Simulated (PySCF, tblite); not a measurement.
# C4H11AsOSi2: geometry, infrared bands and NMR shifts

Aim: predict the infrared bands and NMR shifts of C4H11AsOSi2 (`C#CCCO[SiH2][AsH][SiH3]`).

Programs: tblite 0.8.0 and PySCF 2.14.0, with density-fitted response routines of our own. Each step states its level of theory. These are calculated values for one molecule in the gas phase, unless marked as measured. Atoms are numbered from 0 throughout.

## (1) Starting geometry

19 atoms, charge 0, multiplicity 1; geometry from: force field or distance geometry start.

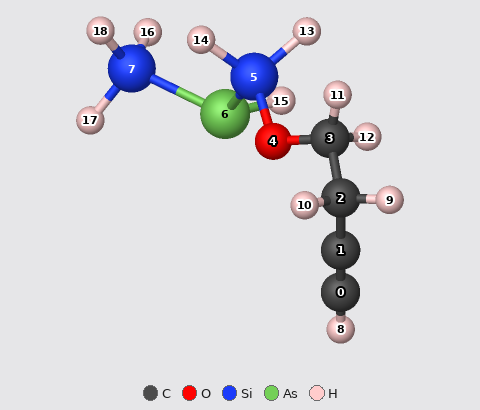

The starting geometry (carbon dark grey, oxygen red, silicon blue, arsenic green, hydrogen pink), atoms numbered.

## (2) Optimising the geometry with GFN2-xTB

What the job is given:

```
{"job": {"kind": "relax", "xc": "GFN2-xTB", "basis": "xTB"}, "charge": 0, "multiplicity": 1}
C     -2.878100     0.576600    -2.213400
C     -2.964300     0.525200    -1.011700
C     -3.061200     0.453800     0.469200
C     -1.848100    -0.275500     0.942300
O     -0.731500     0.406000     0.572700
Si     0.740300    -0.306400     1.039100
As     2.066600    -0.393400    -0.884200
Si     4.222800     0.379600    -0.490600
H     -2.804800     0.616200    -3.277400
H     -4.012200    -0.130600     0.654300
H     -3.142100     1.460200     0.916500
H     -1.892100    -0.554000     2.023900
H     -1.833500    -1.252900     0.394400
H      0.579100    -1.665300     1.592400
H      1.450600     0.468900     2.096000
H      2.069200    -1.879800    -1.403700
H      5.121800    -0.760600    -0.719000
H      4.525000     1.368300    -1.537100
H      4.382800     0.973000     0.828900
```

Run with:

```sh
$ OMP_NUM_THREADS=1 python probes_run.py task.json out
```

This one command runs all jobs of the session in turn.

The program printed:

```text
step      E/eV     max force
  0    -653.51320    2.892
  1    -653.75694    1.405
  2    -653.88338    3.048
  3    -653.99871    3.148
  4    -654.13117    0.946
  5    -654.22225    0.512
  6    -654.25327    0.523
  7    -654.28153    0.359
  8    -654.30147    0.290
  9    -654.31941    0.315
 10    -654.33398    0.297
 11    -654.34614    0.282
 12    -654.35691    0.212
 13    -654.36699    0.286
 14    -654.37580    0.262
 15    -654.38346    0.272
 16    -654.39032    0.265
 17    -654.39659    0.195
 18    -654.40186    0.196
 19    -654.40584    0.173
 20    -654.40886    0.139
 21    -654.41143    0.126
 22    -654.41382    0.126
 23    -654.41602    0.121
 24    -654.41809    0.124
 25    -654.42008    0.119
 26    -654.42200    0.113
 27    -654.42390    0.121
 28    -654.42575    0.112
 29    -654.42744    0.126
 30    -654.42901    0.132
 31    -654.43081    0.131
 32    -654.43347    0.165
 33    -654.43784    0.208
 34    -654.44358    0.220
 35    -654.44873    0.211
 36    -654.45507    0.173
 37    -654.46067    0.245
 38    -654.46530    0.237
 39    -654.46993    0.191
 40    -654.47556    0.132
 41    -654.48111    0.129
 42    -654.48325    0.104
 43    -654.48576    0.123
 44    -654.48774    0.085
 45    -654.48924    0.119
 46    -654.49049    0.096
 47    -654.49156    0.087
 48    -654.49273    0.072
 49    -654.49360    0.068
 50    -654.49439    0.068
 51    -654.49522    0.076
 52    -654.49647    0.107
 53    -654.49815    0.107
 54    -654.49968    0.087
 55    -654.50051    0.066
 56    -654.50097    0.048
 57    -654.50138    0.054
 58    -654.50186    0.059
 59    -654.50242    0.060
 60    -654.50302    0.085
 61    -654.50369    0.083
 62    -654.50455    0.075
 63    -654.50543    0.079
 64    -654.50600    0.055
 65    -654.50632    0.039
 66    -654.50660    0.041
 67    -654.50702    0.055
 68    -654.50756    0.071
 69    -654.50808    0.052
 70    -654.50848    0.049
 71    -654.50882    0.050
 72    -654.50923    0.067
 73    -654.50974    0.078
 74    -654.51029    0.057
 75    -654.51087    0.064
 76    -654.51158    0.067
 77    -654.51262    0.122
 78    -654.51410    0.153
 79    -654.51574    0.127
 80    -654.51702    0.084
 81    -654.51784    0.081
 82    -654.51855    0.079
 83    -654.51936    0.086
 84    -654.51944    0.121
 85    -654.52045    0.070
 86    -654.52071    0.032
 87    -654.52110    0.040
 88    -654.52137    0.079
 89    -654.52203    0.097
 90    -654.52260    0.097
 91    -654.52304    0.037
 92    -654.52329    0.044
 93    -654.52365    0.088
 94    -654.52425    0.102
 95    -654.52513    0.109
 96    -654.52592    0.067
 97    -654.52636    0.044
 98    -654.52657    0.075
 99    -654.52674    0.050
100    -654.52696    0.029
101    -654.52728    0.044
102    -654.52750    0.045
103    -654.52777    0.045
104    -654.52809    0.045
105    -654.52848    0.058
106    -654.52882    0.049
107    -654.52919    0.059
108    -654.52974    0.055
109    -654.53064    0.088
110    -654.53166    0.081
111    -654.53248    0.064
112    -654.53293    0.057
113    -654.53318    0.044
114    -654.53345    0.045
115    -654.53373    0.053
116    -654.53407    0.051
117    -654.53441    0.034
118    -654.53473    0.033
119    -654.53498    0.069
120    -654.53519    0.044
121    -654.53540    0.078
122    -654.53563    0.037
123    -654.53589    0.035
124    -654.53618    0.055
125    -654.53647    0.074
126    -654.53676    0.075
127    -654.53702    0.056
128    -654.53726    0.046
129    -654.53750    0.039
130    -654.53774    0.044
131    -654.53802    0.058
132    -654.53840    0.053
133    -654.53897    0.103
134    -654.53972    0.083
135    -654.54075    0.065
136    -654.54159    0.071
137    -654.54235    0.062
138    -654.54308    0.075
139    -654.54389    0.060
140    -654.54450    0.068
141    -654.54506    0.051
142    -654.54551    0.063
143    -654.54613    0.059
144    -654.54654    0.061
145    -654.54688    0.061
146    -654.54714    0.038
147    -654.54736    0.035
148    -654.54746    0.024
149    -654.54756    0.022
150    -654.54771    0.030
151    -654.54788    0.033
152    -654.54807    0.033
153    -654.54825    0.028
154    -654.54842    0.035
155    -654.54861    0.048
156    -654.54886    0.055
157    -654.54919    0.049
158    -654.54951    0.043
159    -654.54972    0.027
160    -654.54986    0.023
161    -654.55001    0.033
162    -654.55024    0.041
163    -654.55063    0.065
164    -654.55121    0.068
165    -654.55189    0.064
166    -654.55224    0.106
167    -654.55302    0.089
168    -654.55369    0.068
169    -654.55478    0.063
170    -654.55667    0.087
171    -654.55840    0.109
172    -654.55943    0.100
173    -654.55997    0.116
174    -654.56095    0.066
175    -654.56136    0.049
176    -654.56202    0.051
177    -654.56224    0.048
178    -654.56257    0.071
179    -654.56302    0.087
180    -654.56330    0.065
181    -654.56365    0.040
182    -654.56400    0.046
183    -654.56446    0.050
184    -654.56495    0.057
185    -654.56536    0.047
186    -654.56558    0.039
187    -654.56571    0.044
188    -654.56581    0.028
189    -654.56593    0.028
190    -654.56600    0.023
191    -654.56610    0.018
192    -654.56617    0.022
193    -654.56621    0.012
194    -654.56623    0.009
```

Hardware: 1 thread of Arm Neoverse V2, shared host.

Relaxation path: (not every step is listed)

| step | energy from step 0 (eV) | largest force (eV/Å) |
| --- | --- | --- |
| 0 | 0.0000 | 2.8918 |
| 1 | -0.2437 | 1.4046 |
| 2 | -0.3702 | 3.0485 |
| 3 | -0.4855 | 3.1480 |
| 4 | -0.6180 | 0.9460 |
| 5 | -0.7091 | 0.5117 |
| 6 | -0.7401 | 0.5226 |
| 7 | -0.7683 | 0.3595 |
| 8 | -0.7883 | 0.2899 |
| 26 | -0.9088 | 0.1132 |
| 44 | -0.9745 | 0.0854 |
| 62 | -0.9914 | 0.0754 |
| 80 | -1.0038 | 0.0837 |
| 98 | -1.0134 | 0.0753 |
| 116 | -1.0209 | 0.0507 |
| 134 | -1.0265 | 0.0831 |
| 152 | -1.0349 | 0.0330 |
| 170 | -1.0435 | 0.0872 |
| 188 | -1.0526 | 0.0284 |
| 189 | -1.0527 | 0.0279 |
| 190 | -1.0528 | 0.0232 |
| 191 | -1.0529 | 0.0182 |
| 192 | -1.0530 | 0.0217 |
| 193 | -1.0530 | 0.0117 |
| 194 | -1.0530 | 0.0087 |

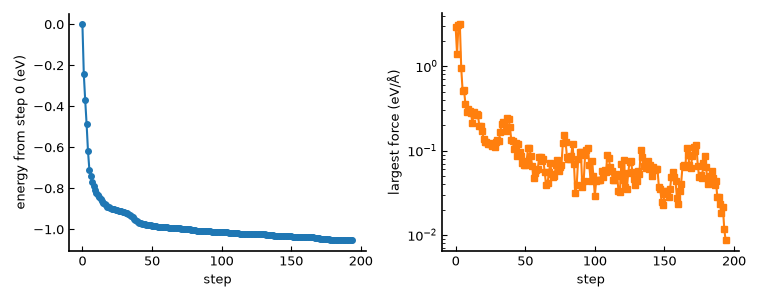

Energy and largest force along the relaxation.

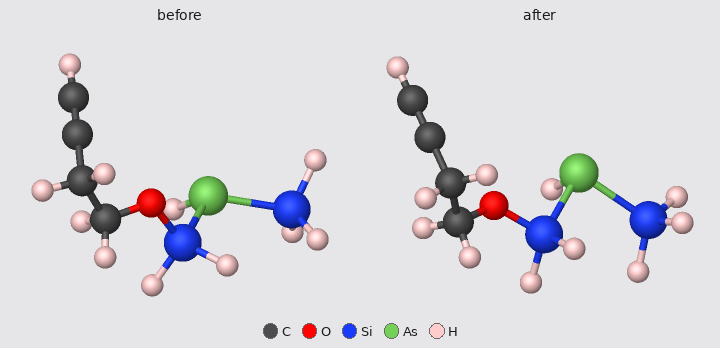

Before and after, at one scale.

Close pairs (by a distance rule), those that changed most:

| bond | before (Å) | after (Å) | change (Å) |
| --- | --- | --- | --- |
| O4–Si5 | 1.700 | 1.622 | -0.079 |
| As6–H15 | 1.575 | 1.507 | -0.068 |
| Si5–As6 | 2.338 | 2.297 | -0.041 |
| C2–C3 | 1.492 | 1.532 | +0.040 |
| C2–H9 | 1.131 | 1.093 | -0.038 |
| C1–C2 | 1.486 | 1.449 | -0.037 |
| C3–O4 | 1.359 | 1.394 | +0.034 |
| C3–H12 | 1.121 | 1.097 | -0.024 |

The final coordinates are the input of the step that follows.

## (3) Infrared spectrum with GFN2-xTB

What the job is given:

```
{"job": {"kind": "ir", "xc": "GFN2-xTB", "basis": "xTB"}, "charge": 0, "multiplicity": 1}
C     -3.493428     0.469842    -2.087959
C     -3.181723     0.505691    -0.933713
C     -2.781595     0.512997     0.458595
C     -1.779650    -0.608845     0.751777
O     -0.592433    -0.391942     0.054604
Si     0.910575    -0.319059     0.658882
As     2.047405     0.281325    -1.244952
Si     4.108761     0.351802    -0.187013
H     -3.772385     0.453228    -3.098775
H     -3.662787     0.381871     1.092489
H     -2.314634     1.473578     0.693761
H     -1.586802    -0.652284     1.829487
H     -2.194804    -1.572868     0.434068
H      1.245613    -1.592208     1.325670
H      0.975941     0.672409     1.752539
H      2.255153    -1.145052    -1.683466
H      4.402409    -0.795702     0.683481
H      5.203969     0.433069    -1.163422
H      4.200609     1.551399     0.656484
```

The program printed:

```text
mode    cm-1     km/mol
  1     -35.7      0.17
  2      19.0      0.01
  3      31.6      0.08
  4      63.5      0.82
  5      68.9      0.16
  6      82.4      0.27
  7     129.5      0.24
  8     171.8      0.94
  9     234.6      4.13
 10     296.7      0.16
 11     337.3      0.79
 12     367.5      6.13
 13     401.0     15.43
 14     417.8     65.31
 15     422.3      1.39
 16     469.8     45.36
 17     500.2      0.04
 18     606.7     36.02
 19     636.5     24.68
 20     640.5     34.67
 21     662.0     67.38
 22     669.2     24.58
 23     737.7    700.42
 24     757.0     24.03
 25     787.9    448.80
 26     801.0    119.81
 27     814.6    125.39
 28     862.8    339.18
 29     882.9      1.42
 30     941.8     43.03
 31    1049.8     15.48
 32    1056.1      7.24
 33    1121.4    196.03
 34    1179.2     95.66
 35    1238.0      7.63
 36    1313.0      3.26
 37    1345.3     17.70
 38    1430.4      4.42
 39    1480.9      1.10
 40    1863.3    569.88
 41    2102.9    365.86
 42    2147.1    124.19
 43    2190.4    413.38
 44    2198.0    302.22
 45    2198.5    367.51
 46    2299.5     12.52
 47    2905.2     43.68
 48    2924.7     47.38
 49    2952.9     49.93
 50    2962.1     29.60
 51    3400.3      5.41
```

The strongest bands and the atoms that carry them (share of the mass-weighted mode):

| cm⁻¹ | km/mol | atoms |
| --- | --- | --- |
| 738 | 700.4 | H14 37 %, H13 36 %, Si5 17 % |
| 788 | 448.8 | H18 30 %, H17 27 %, H16 25 % |
| 863 | 339.2 | H14 47 %, H13 46 % |
| 1863 | 569.9 | H15 98 % |
| 2103 | 365.9 | H14 63 %, H13 32 % |
| 2190 | 413.4 | H16 91 % |
| 2198 | 302.2 | H17 94 % |
| 2198 | 367.5 | H18 96 % |

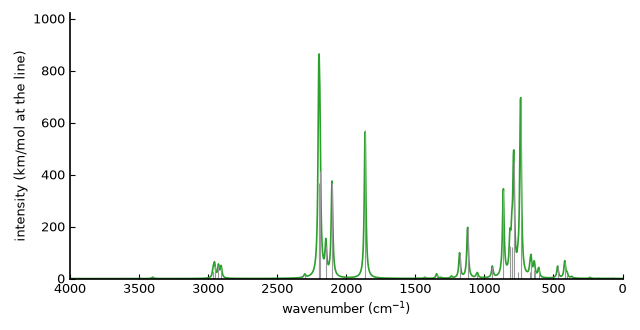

The infrared spectrum from these modes, unscaled. Lines are broadened to a width of 14 cm⁻¹ (Lorentzian).

## (4) Nuclear shieldings: PBE0/pcSseg-1

The job, as its differences from that of step 3:

```diff
@@ -1,2 +1,2 @@
-{"job": {"kind": "ir", "xc": "GFN2-xTB", "basis": "xTB"}, "charge": 0, "multiplicity": 1}
+{"job": {"kind": "nmr", "xc": "PBE0", "basis": "pcSseg-1"}, "charge": 0, "multiplicity": 1}
 C     -3.493428     0.469842    -2.087959
```

With the program's defaults for keys left out, this is: GIAO PBE0/pcSseg-1 NMR shielding, non-relativistic, gas phase.

The program printed:

```text
coarse grid: 73248 points
cycle   1  E = -3047.8978436868  dE =  3.340e-02  |g| = 9.753e-01  |ddm| = 4.140e+00
cycle   2  E = -3047.7643533159  dE =  1.335e-01  |g| = 1.197e+00  |ddm| = 1.755e+00
cycle   3  E = -3048.0009173998  dE = -2.366e-01  |g| = 2.649e-01  |ddm| = 1.320e+00
cycle   4  E = -3048.0125958234  dE = -1.168e-02  |g| = 5.001e-02  |ddm| = 2.138e-01
cycle   5  E = -3048.0129170051  dE = -3.212e-04  |g| = 9.257e-03  |ddm| = 5.015e-02
cycle   6  E = -3048.0129314219  dE = -1.442e-05  |g| = 2.571e-03  |ddm| = 1.416e-02
cycle   7  E = -3048.0129332602  dE = -1.838e-06  |g| = 6.694e-04  |ddm| = 4.609e-03
final grid: 152064 points
cycle   8  E = -3048.0129271408  dE = -4.882e-08  |g| = 7.160e-04  |ddm| = 2.683e-03
cycle   9  E = -3048.0129271014  dE =  3.949e-08  |g| = 8.671e-04  |ddm| = 1.885e-03
cycle  10  E = -3048.0129272609  dE = -1.595e-07  |g| = 1.362e-04  |ddm| = 1.014e-03
cycle  11  E = -3048.0129272651  dE = -4.194e-09  |g| = 3.305e-05  |ddm| = 1.073e-04
cycle  12  E = -3048.0129272653  dE = -2.201e-10  |g| = 4.932e-06  |ddm| = 2.851e-05
converged SCF energy = -3048.0129272653

GIAO shielding tensors (ppm)
atom      isotropic    diamagn.    paramagn.     s11        s22        s33       span
  0 C      110.576     257.232    -146.656     35.284     40.580    255.864    220.580
  1 C       99.574     261.749    -162.175     -0.882      6.683    292.920    293.802
  2 C      161.127     250.040     -88.913    149.642    159.842    173.897     24.255
  3 C      117.960     242.029    -124.069     91.649    106.838    155.393     63.744
  4 O      313.909     403.295     -89.386    273.621    332.174    335.933     62.312
  5 Si     356.268     882.646    -526.378    268.076    348.480    452.249    184.173
  6 As    2072.144    2881.658    -809.515   1955.221   2021.744   2239.466    284.245
  7 Si     444.200     878.851    -434.651    419.863    432.847    479.890     60.027
  8 H       30.299      34.237      -3.938     24.701     25.483     40.712     16.012
  9 H       29.487      24.448       5.039     23.734     28.341     36.386     12.652
 10 H       29.146      29.970      -0.824     25.583     28.282     33.574      7.990
 11 H       28.110      30.577      -2.467     22.572     28.861     32.898     10.325
 12 H       27.506      29.558      -2.053     22.691     26.684     33.143     10.452
 13 H       26.102      31.165      -5.063     21.732     25.555     31.018      9.286
 14 H       26.412      31.543      -5.131     22.124     26.255     30.858      8.734
 15 H       30.138      31.527      -1.389     22.222     24.837     43.356     21.135
 16 H       27.724      27.607       0.117     23.190     25.755     34.227     11.037
 17 H       27.702      27.625       0.077     23.596     24.960     34.549     10.953
 18 H       27.888      28.148      -0.260     23.929     25.478     34.257     10.329
```

Wall time 52 s (1 thread of Arm Neoverse V2, shared host); peak memory 0.99 GiB.

Shifts follow as δ = σ(reference) − σ, with reference shieldings (ppm) from runs at the same level and on the same kind of geometry: ¹H TMS 31.72, ¹³C TMS 186.9, ²⁹Si TMS 349.2, ¹⁷O H2O 336.1, ⁷⁵As AsH3 1989. The references are single molecules in the gas phase, so shifts against H2O, NH3, PH3, H3PO4 or CFCl3 are not on the usual liquid scales and can be off by tens of ppm. Shifts against hydride references such as AlH4− lie on their own scale. Atoms listed in one row are averaged.

| atoms | environment | σ (ppm) | δ (ppm) |
| --- | --- | --- | --- |
| C1 | alkyne carbon | 99.6 | 87.4 |
| C0 | terminal alkyne carbon | 110.6 | 76.3 |
| C3 | sp3 CH2 bonded to O | 118.0 | 69.0 |
| C2 | propargylic sp3 CH2 | 161.1 | 25.8 |
| H13, H14 | hydrogen on a silicon bonded to As, O | 26.26 | 5.46 |
| H16, H17, H18 | hydrogen on a silicon bonded to As | 27.77 | 3.95 |
| H11, H12 | hydrogen on an sp3 CH2 bonded to O | 27.81 | 3.91 |
| H9, H10 | hydrogen on a propargylic sp3 CH2 | 29.32 | 2.40 |
| H15 | hydrogen on an arsenic bonded to 2 Si | 30.14 | 1.58 |
| H8 | hydrogen on a terminal alkyne carbon | 30.30 | 1.42 |
| O4 | oxygen bonded to C, Si | 313.9 | 22.2 |
| Si5 | silicon bonded to As, O, 2 H | 356.3 | -7.1 |
| Si7 | silicon bonded to As, 3 H | 444.2 | -95.0 |
| As6 | arsenic bonded to 2 Si, H | 2072 | -83 |

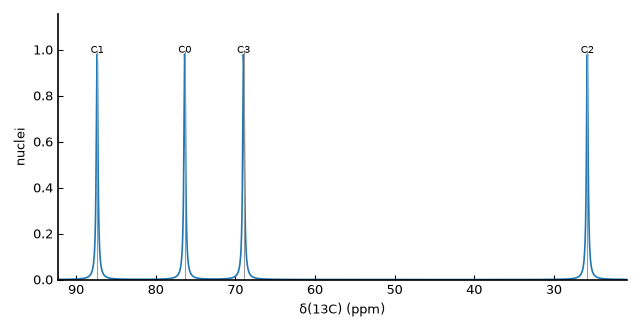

¹³C lines at the computed shifts, without couplings. Lines are broadened to a width of 0.25 ppm (Lorentzian).

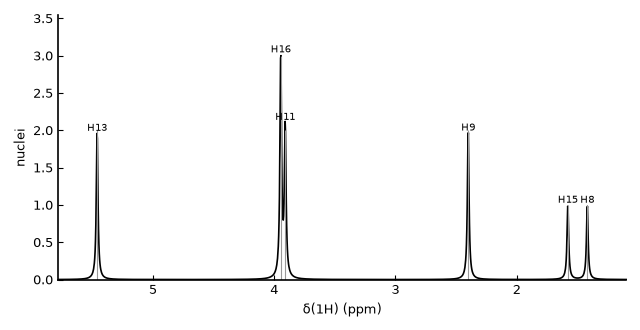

¹H lines at the computed shifts, without couplings. Lines are broadened to a width of 0.02 ppm (Lorentzian).

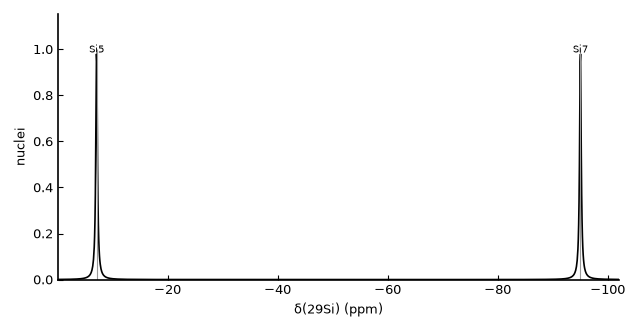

²⁹Si lines at the computed shifts, without couplings. Lines are broadened to a width of 0.35 ppm (Lorentzian).

The run also stored atomic charges by several schemes (e):

| atoms | Mulliken | IAO | Hirshfeld | ESP fit |
| --- | --- | --- | --- | --- |
| C0 | -0.36 | -0.25 | -0.13 | -0.53 |
| C1 | 0.16 | -0.02 | -0.04 | 0.12 |
| C2 | -0.17 | -0.28 | -0.06 | -0.27 |
| C3 | 0.08 | -0.03 | 0.02 | 0.16 |
| O4 | -0.63 | -0.64 | -0.22 | -0.36 |
| Si5 | 0.75 | 0.80 | 0.32 | 0.52 |
| As6 | -0.52 | -0.12 | 0.01 | -0.23 |
| Si7 | 0.37 | 0.36 | 0.23 | 0.33 |

Mulliken charges:

C0 -0.36; C1 0.16; C2 -0.17; C3 0.08; O4 -0.63; Si5 0.75; As6 -0.52; Si7 0.37; H8 0.04; H9 0.15; H10 0.16; H11 0.11; H12 0.13; H13 -0.09; H14 -0.10; H15 0.09; H16 -0.06; H17 -0.06; H18 -0.06

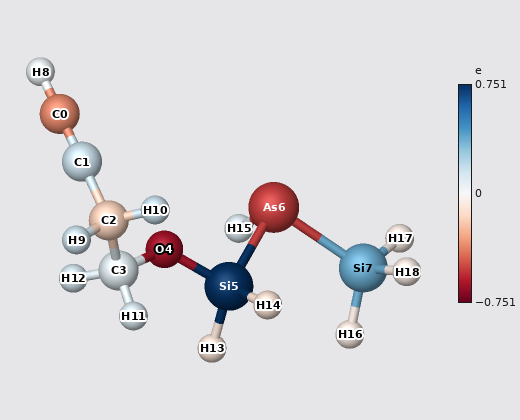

Mulliken charges, as colours on the atoms.

Mayer bond orders: C0–C1 2.57, C1–C2 1.08, C2–C3 1.04, C3–O4 0.89, O4–Si5 0.95, Si5–As6 0.92, As6–Si7 0.94.

## (5) What came out

```
                                                              quantity                                   value
                             strongest single infrared mode (GFN2-xTB)                    738 cm⁻¹, 700 km/mol
                                          zero-point energy (GFN2-xTB)                           78.9 kcal/mol
                                ¹³C shifts against TMS (PBE0/pcSseg-1)              87.4, 76.3, 69.0, 25.8 ppm
¹H shifts against TMS (PBE0/pcSseg-1, means over atoms taken as alike)  5.46, 3.95, 3.91, 2.40, 1.58, 1.42 ppm
                                ¹⁷O shifts against H2O (PBE0/pcSseg-1)                                22.2 ppm
                               ²⁹Si shifts against TMS (PBE0/pcSseg-1)                         -7.1, -95.0 ppm
                              ⁷⁵As shifts against AsH3 (PBE0/pcSseg-1)                                 -83 ppm
```

What this shows: The optimisation took 194 steps and gained 1.053 eV; among the close pairs (by a distance rule), O4–Si5 changed most, from 1.700 to 1.622 Å. The lowest mode is imaginary (36i cm⁻¹), so the xTB geometry is not a minimum. The strongest single mode, at 738 cm⁻¹, moves mainly H14 and H13. Unscaled tight-binding wavenumbers are off by several per cent, some by more. Its intensities can rank the bands wrongly. Spin-orbit coupling is left out, which matters for shieldings and couplings at and beside the heavy atoms.
